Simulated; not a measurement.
Run report: MgSe, geometry relaxation (part 1 of 2)

MgSe (slab, 6 atoms in the cell), computed with DFT, LDA, PAW with the program's default frozen-core files, scalar-relativistic, no spin polarisation.

It belongs to a series of runs on one base structure; here: atoms relaxed, PAW files. Figures and captions count atoms from 1; the log counts them from 0 in places.

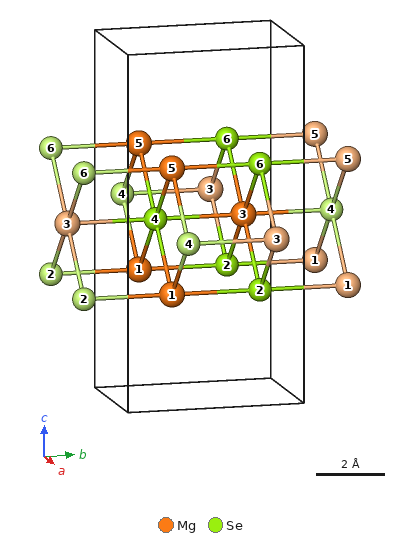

Fig. 1: The input geometry (ball-and-stick view of the cell of the calculation, with the vacuum cut short, seen slightly off an axis; neighbours outside the cell are drawn fainter; atoms are numbered from 1 in the order of the input). An atom can appear more than once, as a periodic image.

**Input file**
```yaml
crystal:
  lattice:
    - [3.812761506, 0.0, 0.0]
    - [0.0, 5.3920590318, 0.0]
    - [0.0, 0.0, 16.8128]
  atoms:
    - { symbol: Mg, position: [0.0, 0.25, 0.3866113465] }
    - { symbol: Se, position: [0.0, 0.75, 0.3866113465] }
    - { symbol: Mg, position: [0.5, 0.75, 0.5] }
    - { symbol: Se, position: [0.5, 0.25, 0.5] }
    - { symbol: Mg, position: [0.0, 0.25, 0.6133886535] }
    - { symbol: Se, position: [0.0, 0.75, 0.6133886535] }
kpoints:
  mp_grid: { grid: [7, 5, 1] }
scf:
  occupations: { method: fermi_dirac, width: 0.02 }
hamiltonian:
  xc: lda
  pseudopotentials: { kind: paw }
output:
  forces: true
  stress: true
  eigenvalues: true
relax:
  f_tol: 0.01
  max_steps: 40
efield:
  axis: 3
  amplitude: 0
  dipole_correction: true
```

Machine: 2 threads of Arm Neoverse V1, 24 GiB of memory available, shared host.

Run as:
```bash
dft run input.yaml --threads 2 --pin off --max-ram 4096MiB --backend cpu --events-out ev --progress --plain --runs-dir out
```

**Log**
```
Warning: output.stress: scf.convergence.dr2_threshold = 1e-7 eV (the SCF's general default) is looser than the 6e-10 eV advised for a printed stress (1e-10 eV for each atom of the cell: 6). What an SCF threshold leaves in a stress goes as its square root, and in the free energy as the threshold itself, and one threshold admits the most on a small cell: of the crystals measured, under no hybrid functional and no lock of the moments, on runs that ended without the residual-converged pass, on stresses that held no estimate of that error, the worst erred by over 100 MPa in a component at 1e-7 eV an atom and by under 5 at 1e-10. Every solve of this run answers to scf.convergence.dr2_threshold, and the tensor of one is reported: a single SCF on the reported geometry and on this run's grids (its basis.xc_grid and basis.ecutrho_ratio typed), with scf.convergence.dr2_threshold at 6e-10 eV or tighter, prints it and tightens no other solve. Else set scf.convergence.dr2_threshold to 6e-10 eV or tighter. The threshold is an SCF's pass mark: one that does not reach it within its budget of iterations ends unconverged, or closes short of it on a stop that the run arms, and scf.convergence.dr2_threshold's page says what that costs each kind of run
Engine: dft, aarch64-unknown-linux-gnu
Pseudopotentials: kind: paw
Pseudopotential: Mg, paw, valence charge 10, recommended cutoff 420 eV (normal), Mg.paw
Pseudopotential: Se, paw, valence charge 16, recommended cutoff 420 eV (normal), Se.paw
Functional definition: SPW92
  exchange = slater_x
  correlation = pw_c
Crystal: 6 atoms, lattice volume = 345.648 Å³
Basis set: ecut = 420 eV, 6719 PW (Γ)
Bands: 47, of which v1, the nominal top of the filled ones, is band 39 counted from 1 (38 counted from 0)
Symmetry: 4 space group operations
k-points: 12 of 35
Non-local potential: Mg, projectors of the file, l = 0: 3, l = 1: 2, l = 2: 1
Non-local potential: Se, projectors of the file, l = 0: 2, l = 1: 2, l = 2: 3, l = 3: 1
PAW form: soft (Blöchl's): semilocal exchange-correlation on the pseudo side does not see the compensation charge
PAW frozen core: Mg, regenerated for the run's functional, and the local potential with it (the file was generated under x = pbe(κ = 0.804, μ = 0.2195149727645171), c = pbe(β = 0.06672455060314922))
PAW frozen core: Se, regenerated for the run's functional, and the local potential with it (the file was generated under x = pbe(κ = 0.804, μ = 0.2195149727645171), c = pbe(β = 0.06672455060314922))
PAW one-centre angular grid: Mg, 110 points (default); XC on 64 Gauss nodes
PAW one-centre angular grid: Se, 590 points (default); XC on 64 Gauss nodes
Initial density: superposition of atomic densities (neutral atoms: chi_scale 0, normalization atom), corrected by the library's trained network
Initial wavefunctions: pseudopotential atomic-orbital guess
Functional: x = slater, c = lda
SCF iter   1: F=—  HF=-21859.581779 eV  |F-HF|=—  |Δ(HF+E_count)|=         —  Δρ=3.59e-3  dr2=2.00e-2  ethr=1.77e-3  p=0.000 e·Å  D=9.57e-15 V/Å  ΔV_dip=-0.00 eV  dr2_dipole=7.82e-7  V_vac-E_F(+/−)=4.46/4.46 eV  ⟨swp⟩=9.8  Hψ=2474  notcnv=0  defer=1
efield: sawtooth ramp at fractional position 0.9500 (placed from the atoms, in the widest stretch of the axis that holds none; the zero of the levels goes with the place), width 0.1000; the density the first Hamiltonian is built on has a dipole p = 0.000 e·Å; the dipole correction subtracts the counter field D = 9.57e-15 V/Å, which shifts the + side's vacuum level by -0.00 eV against the − side's; the planar-averaged density in the ramp window peaks in size at 5.1e-5 e/Å³
preconditioner: auto → LDOS  [insulator: Δε(μ)=0.098 eV  Ē_g=8.781 eV  σ=0.020 eV  W_gap=0.83  n_scr=54 (ndim 8)  ℏωp=9.8 eV  f_vac=0.576  D(μ)=0.63/eV (n_scr^D=2)  ε∞_Penn≈2.2  β→1.0]
SCF iter   2: F=—  HF=-21859.574552 eV  |F-HF|=—  |Δ(HF+E_count)|=   7.23e-3  Δρ=1.50e-3  dr2=6.75e-3  ethr=2.56e-5  p=0.000 e·Å  D=1.02e-4 V/Å  ΔV_dip=-0.00 eV  dr2_dipole=1.34e-6  V_vac-E_F(+/−)=4.42/4.43 eV  ⟨swp⟩=3.7  Hψ=1278  notcnv=0  defer=29
SCF iter   3: F=—  HF=-21859.570490 eV  |F-HF|=—  |Δ(HF+E_count)|=   4.06e-3  Δρ=3.77e-4  dr2=2.17e-3  ethr=8.65e-6  p=-0.000 e·Å  D=-7.16e-6 V/Å  ΔV_dip=0.00 eV  dr2_dipole=7.55e-10  V_vac-E_F(+/−)=4.49/4.49 eV  ⟨swp⟩=2.6  Hψ=1085  notcnv=0  defer=29
SCF iter   4: F=—  HF=-21859.569920 eV  |F-HF|=—  |Δ(HF+E_count)|=   5.70e-4  Δρ=9.31e-5  dr2=6.54e-5  ethr=2.78e-6  p=0.000 e·Å  D=1.24e-5 V/Å  ΔV_dip=-0.00 eV  dr2_dipole=9.53e-9  V_vac-E_F(+/−)=4.46/4.46 eV  ⟨swp⟩=2.0  Hψ=732  notcnv=0  defer=29
iter 5 did not close the SCF: its close was put off for the readings that it lacked (scf_convergence_deferred on its scf_iter line)
SCF iter   5: F=-21859.569902 eV  HF=-21859.569902 eV  |F-HF|=3.86e-7  |Δ(HF+E_count)|=   1.80e-5  Δρ=1.98e-5  dr2=1.49e-6  ethr=8.39e-8  p=0.000 e·Å  D=3.27e-6 V/Å  ΔV_dip=-0.00 eV  dr2_dipole=5.55e-10  V_vac-E_F(+/−)=4.46/4.46 eV  ⟨swp⟩=2.0  Hψ=729  notcnv=0  defer=29
iter 6 did not close the SCF: its close was put off until two iterations running show no level that it waits for move by more than its bar (scf_convergence_deferred on its scf_iter line)
SCF iter   6: F=-21859.569902 eV  HF=-21859.569902 eV  |F-HF|=7.41e-8  |Δ(HF+E_count)|=   6.22e-8  Δρ=5.07e-6  dr2=1.11e-7  ethr=1.92e-9  p=0.000 e·Å  D=9.17e-7 V/Å  ΔV_dip=-0.00 eV  dr2_dipole=2.29e-11  V_vac-E_F(+/−)=4.46/4.46 eV  ⟨swp⟩=11.6  Hψ=2516  notcnv=0
iter 7 did not close the SCF: its close was put off until two iterations running show no level that it waits for move by more than its bar (scf_convergence_deferred on its scf_iter line)
SCF iter   7: F=-21859.569902 eV  HF=-21859.569902 eV  |F-HF|=1.74e-9  |Δ(HF+E_count)|=   1.20e-7  Δρ=7.89e-7  dr2=1.78e-9  ethr=1.43e-10  p=0.000 e·Å  D=1.71e-7 V/Å  ΔV_dip=-0.00 eV  dr2_dipole=4.85e-13  V_vac-E_F(+/−)=4.46/4.46 eV  ⟨swp⟩=4.6  Hψ=1707  notcnv=0
SCF iter   8: F=-21859.569902 eV  HF=-21859.569902 eV  |F-HF|=1.31e-10  |Δ(HF+E_count)|=   2.76e-9  Δρ=1.81e-7  dr2=7.80e-11  ethr=2.29e-12  p=0.000 e·Å  D=1.50e-8 V/Å  ΔV_dip=-0.00 eV  dr2_dipole=3.57e-14  V_vac-E_F(+/−)=4.46/4.46 eV  ⟨swp⟩=1.7  Hψ=1675  notcnv=0
SCF 1 converged in 8 iterations: F = -21859.569902 eV  dr2 = 7.80e-11
  greatest PAW one-centre occupation: 1.000 electrons in one spin orbital (limit 2), on the Mg atom at site 2 (counted from 0), in its partial waves of l = 1
relax step   1: F+E_penalty+E_count = -21859.56990230 eV  Δ(F+E_penalty+E_count) = +0.000e0 eV  max|allowed force component| = 7.457e-1 eV/Å  Δτ_max = 0.0000 Å  (8 SCF iters, dr2 threshold 2.50e-6 eV, accepted)
Initial density: handed on by an earlier stage of this run
Initial wavefunctions: those handed on with the density
iter 1 solved again at ethr=1.26e-4 eV; its pass at ethr=3.10e-3 eV (dr2=9.84e-2 eV) is discarded
SCF iter   1: F=—  HF=-21859.709772 eV  |F-HF|=—  |Δ(HF+E_count)|=         —  Δρ=3.03e-3  dr2=9.65e-2  ethr=1.26e-4  p=0.000 e·Å  D=1.50e-8 V/Å  ΔV_dip=-0.00 eV  dr2_dipole=2.76e-13  V_vac-E_F(+/−)=4.35/4.35 eV  ⟨swp⟩=1.9  Hψ=2155  notcnv=0  defer=27
efield: sawtooth ramp at fractional position 0.9500 (handed on by an earlier solve), width 0.1000; the density the first Hamiltonian is built on has a dipole p = 0.000 e·Å; the dipole correction subtracts the counter field D = 1.50e-8 V/Å, which shifts the + side's vacuum level by -0.00 eV against the − side's; the planar-averaged density in the ramp window peaks in size at 3.9e-6 e/Å³
preconditioner: auto → Resta (q_TF=auto, 2.129 Å⁻¹)  ε∞=2.2  [insulator: Δε(μ)=0.203 eV  Ē_g=9.011 eV  σ=0.020 eV  W_gap=0.99  n_scr=54 (ndim 8)  ℏωp=9.8 eV  f_vac=0.590  D(μ)=0.04/eV (n_scr^D=0)  ε∞_Penn≈2.2  vacuum switching on, ρ_ref=5.9e-3 e/Å³]
SCF iter   2: F=—  HF=-21859.696189 eV  |F-HF|=—  |Δ(HF+E_count)|=   1.36e-2  Δρ=1.65e-3  dr2=1.30e-2  ethr=1.24e-4  p=-0.000 e·Å  D=-1.31e-7 V/Å  ΔV_dip=0.00 eV  dr2_dipole=2.34e-13  V_vac-E_F(+/−)=4.52/4.52 eV  ⟨swp⟩=3.1  Hψ=716  notcnv=0  defer=27
preconditioner: auto → LDOS  [insulator: Δε(μ)=0.125 eV  Ē_g=9.000 eV  σ=0.020 eV  W_gap=0.91  n_scr=54 (ndim 8)  ℏωp=9.8 eV  f_vac=0.588  D(μ)=0.38/eV (n_scr^D=2)  ε∞_Penn≈2.2  β→1.0]
SCF iter   3: F=—  HF=-21859.698884 eV  |F-HF|=—  |Δ(HF+E_count)|=   2.70e-3  Δρ=6.09e-4  dr2=3.82e-3  ethr=1.67e-5  p=-0.000 e·Å  D=-6.40e-8 V/Å  ΔV_dip=0.00 eV  dr2_dipole=1.16e-17  V_vac-E_F(+/−)=4.68/4.68 eV  ⟨swp⟩=2.7  Hψ=1041  notcnv=0  defer=30
SCF iter   4: F=—  HF=-21859.698077 eV  |F-HF|=—  |Δ(HF+E_count)|=   8.07e-4  Δρ=1.29e-4  dr2=1.48e-4  ethr=4.89e-6  p=-0.000 e·Å  D=-1.01e-7 V/Å  ΔV_dip=0.00 eV  dr2_dipole=3.24e-13  V_vac-E_F(+/−)=4.71/4.71 eV  ⟨swp⟩=2.1  Hψ=1022  notcnv=0  defer=30
SCF iter   5: F=-21859.698056 eV  HF=-21859.698062 eV  |F-HF|=6.02e-6  |Δ(HF+E_count)|=   1.48e-5  Δρ=3.00e-5  dr2=7.20e-6  ethr=4.46e-8  p=0.000 e·Å  D=3.31e-8 V/Å  ΔV_dip=-0.00 eV  dr2_dipole=1.44e-15  V_vac-E_F(+/−)=4.71/4.71 eV  ⟨swp⟩=19.7  Hψ=3054  notcnv=0
the search or the solves at the SCF's close seem to have found levels that the self-consistency loop had missed (the run counts 1). By its estimate they hold under 1e-12 electrons; where the run keeps them, the occupations were computed again with them
SCF 2 converged in 5 iterations: F = -21859.698056 eV  dr2 = 7.20e-6
relax step   2: F+E_penalty+E_count = -21859.69805577 eV  Δ(F+E_penalty+E_count) = -1.282e-1 eV  max|allowed force component| = 1.842e-1 eV/Å  Δτ_max = 0.1928 Å  (5 SCF iters, dr2 threshold 3.48e-5 eV, accepted)
SCF iter   1: F=—  HF=-21859.711708 eV  |F-HF|=—  |Δ(HF+E_count)|=         —  Δρ=8.67e-4  dr2=1.32e-2  ethr=6.85e-5  p=0.000 e·Å  D=3.31e-8 V/Å  ΔV_dip=-0.00 eV  dr2_dipole=1.93e-15  V_vac-E_F(+/−)=4.74/4.74 eV  ⟨swp⟩=5.1  Hψ=1225  notcnv=0  defer=30
efield: sawtooth ramp at fractional position 0.9500 (handed on by an earlier solve), width 0.1000; the density the first Hamiltonian is built on has a dipole p = 0.000 e·Å; the dipole correction subtracts the counter field D = 3.31e-8 V/Å, which shifts the + side's vacuum level by -0.00 eV against the − side's; the planar-averaged density in the ramp window peaks in size at 7.6e-6 e/Å³
preconditioner: auto → LDOS  [insulator: Δε(μ)=0.140 eV  Ē_g=9.020 eV  σ=0.020 eV  W_gap=0.93  n_scr=54 (ndim 8)  ℏωp=9.8 eV  f_vac=0.583  D(μ)=0.28/eV (n_scr^D=2)  ε∞_Penn≈2.2  β→1.0]
SCF iter   2: F=—  HF=-21859.717308 eV  |F-HF|=—  |Δ(HF+E_count)|=   5.60e-3  Δρ=1.15e-3  dr2=3.61e-2  ethr=1.69e-5  p=0.000 e·Å  D=2.37e-7 V/Å  ΔV_dip=-0.00 eV  dr2_dipole=4.19e-12  V_vac-E_F(+/−)=4.54/4.54 eV  ⟨swp⟩=4.2  Hψ=1157  notcnv=0  defer=29  recentre
SCF iter   3: F=—  HF=-21859.708497 eV  |F-HF|=—  |Δ(HF+E_count)|=   8.81e-3  Δρ=1.71e-4  dr2=3.25e-4  ethr=1.69e-5  p=-0.000 e·Å  D=-6.15e-10 V/Å  ΔV_dip=0.00 eV  dr2_dipole=1.54e-13  V_vac-E_F(+/−)=4.67/4.67 eV  ⟨swp⟩=3.2  Hψ=783  notcnv=0  defer=29
SCF iter   4: F=—  HF=-21859.708352 eV  |F-HF|=—  |Δ(HF+E_count)|=   1.45e-4  Δρ=2.41e-5  dr2=2.20e-6  ethr=4.17e-7  p=-0.000 e·Å  D=-1.26e-7 V/Å  ΔV_dip=0.00 eV  dr2_dipole=4.26e-13  V_vac-E_F(+/−)=4.66/4.66 eV  ⟨swp⟩=2.0  Hψ=669  notcnv=0  defer=29
iter 5 did not close the SCF: its close was put off until two iterations running show no level that it waits for move by more than its bar (scf_convergence_deferred on its scf_iter line)
SCF iter   5: F=-21859.708353 eV  HF=-21859.708353 eV  |F-HF|=1.38e-7  |Δ(HF+E_count)|=   6.73e-7  Δρ=5.88e-6  dr2=1.73e-7  ethr=2.72e-9  p=0.000 e·Å  D=5.78e-8 V/Å  ΔV_dip=-0.00 eV  dr2_dipole=4.07e-13  V_vac-E_F(+/−)=4.66/4.66 eV  ⟨swp⟩=13.0  Hψ=2723  notcnv=0
iter 6 did not close the SCF: its close was put off until two iterations running show no level that it waits for move by more than its bar (scf_convergence_deferred on its scf_iter line)
SCF iter   6: F=-21859.708353 eV  HF=-21859.708353 eV  |F-HF|=7.73e-9  |Δ(HF+E_count)|=   1.44e-8  Δρ=1.74e-6  dr2=1.34e-8  ethr=2.22e-10  p=-0.000 e·Å  D=-8.48e-8 V/Å  ΔV_dip=0.00 eV  dr2_dipole=1.38e-13  V_vac-E_F(+/−)=4.66/4.66 eV  ⟨swp⟩=4.2  Hψ=2132  notcnv=0
SCF iter   7: F=-21859.708353 eV  HF=-21859.708353 eV  |F-HF|=5.82e-10  |Δ(HF+E_count)|=  6.55e-11  Δρ=3.18e-7  dr2=3.50e-10  ethr=1.72e-11  p=-0.000 e·Å  D=-1.46e-8 V/Å  ΔV_dip=0.00 eV  dr2_dipole=3.74e-15  V_vac-E_F(+/−)=4.66/4.66 eV  ⟨swp⟩=2.1  Hψ=1703  notcnv=0
the search or the solves at the SCF's close seem to have found levels that the self-consistency loop had missed (the run counts 1). By its estimate they hold under 1e-12 electrons; where the run keeps them, the occupations were computed again with them
SCF 3 converged in 7 iterations: F = -21859.708353 eV  dr2 = 3.50e-10
relax step   3: F+E_penalty+E_count = -21859.70835303 eV  Δ(F+E_penalty+E_count) = -1.030e-2 eV  max|allowed force component| = 3.995e-2 eV/Å  Δτ_max = 0.0414 Å  (7 SCF iters, dr2 threshold 2.12e-6 eV, accepted)
SCF iter   1: F=—  HF=-21859.708929 eV  |F-HF|=—  |Δ(HF+E_count)|=         —  Δρ=1.92e-4  dr2=4.30e-4  ethr=7.53e-6  p=-0.000 e·Å  D=-1.46e-8 V/Å  ΔV_dip=0.00 eV  dr2_dipole=1.04e-14  V_vac-E_F(+/−)=4.65/4.65 eV  ⟨swp⟩=3.0  Hψ=1009  notcnv=0  defer=30
efield: sawtooth ramp at fractional position 0.9500 (handed on by an earlier solve), width 0.1000; the density the first Hamiltonian is built on has a dipole p = -0.000 e·Å; the dipole correction subtracts the counter field D = -1.46e-8 V/Å, which shifts the + side's vacuum level by +0.00 eV against the − side's; the planar-averaged density in the ramp window peaks in size at 7.5e-6 e/Å³
preconditioner: auto → LDOS  [insulator: Δε(μ)=0.098 eV  Ē_g=8.986 eV  σ=0.020 eV  W_gap=0.83  n_scr=54 (ndim 8)  ℏωp=9.8 eV  f_vac=0.584  D(μ)=0.63/eV (n_scr^D=2)  ε∞_Penn≈2.2  β→1.0]
SCF iter   2: F=—  HF=-21859.709022 eV  |F-HF|=—  |Δ(HF+E_count)|=   9.28e-5  Δρ=1.83e-4  dr2=8.37e-4  ethr=5.51e-7  p=-0.000 e·Å  D=-1.67e-8 V/Å  ΔV_dip=0.00 eV  dr2_dipole=7.11e-15  V_vac-E_F(+/−)=4.68/4.68 eV  ⟨swp⟩=2.2  Hψ=861  notcnv=0  defer=30
SCF iter   3: F=—  HF=-21859.708823 eV  |F-HF|=—  |Δ(HF+E_count)|=   1.99e-4  Δρ=3.85e-5  dr2=1.68e-5  ethr=5.51e-7  p=-0.000 e·Å  D=-2.94e-9 V/Å  ΔV_dip=0.00 eV  dr2_dipole=2.44e-15  V_vac-E_F(+/−)=4.66/4.66 eV  ⟨swp⟩=2.0  Hψ=721  notcnv=0  defer=30
SCF iter   4: F=—  HF=-21859.708743 eV  |F-HF|=—  |Δ(HF+E_count)|=   7.98e-5  Δρ=6.90e-6  dr2=2.97e-7  ethr=2.16e-8  p=0.000 e·Å  D=2.48e-9 V/Å  ΔV_dip=-0.00 eV  dr2_dipole=1.12e-14  V_vac-E_F(+/−)=4.66/4.66 eV  ⟨swp⟩=2.0  Hψ=669  notcnv=0  defer=30
SCF iter   5: F=-21859.708743 eV  HF=-21859.708743 eV  |F-HF|=2.03e-8  |Δ(HF+E_count)|=   6.85e-8  Δρ=1.74e-6  dr2=2.19e-8  ethr=1.28e-10  p=-0.000 e·Å  D=-7.56e-9 V/Å  ΔV_dip=0.00 eV  dr2_dipole=4.29e-15  V_vac-E_F(+/−)=4.66/4.66 eV  ⟨swp⟩=11.8  Hψ=2584  notcnv=0
SCF 4 converged in 5 iterations: F = -21859.708743 eV  dr2 = 2.19e-8
relax step   4: F+E_penalty+E_count = -21859.70874298 eV  Δ(F+E_penalty+E_count) = -3.899e-4 eV  max|allowed force component| = 2.383e-3 eV/Å  Δτ_max = 0.0090 Å  (5 SCF iters, accepted)
```

The run behind this (6 atoms in its input) needed 50 s of wall time on 2 threads of Arm Neoverse V1. The machine was shared, so the time is rough. The program was a development build.
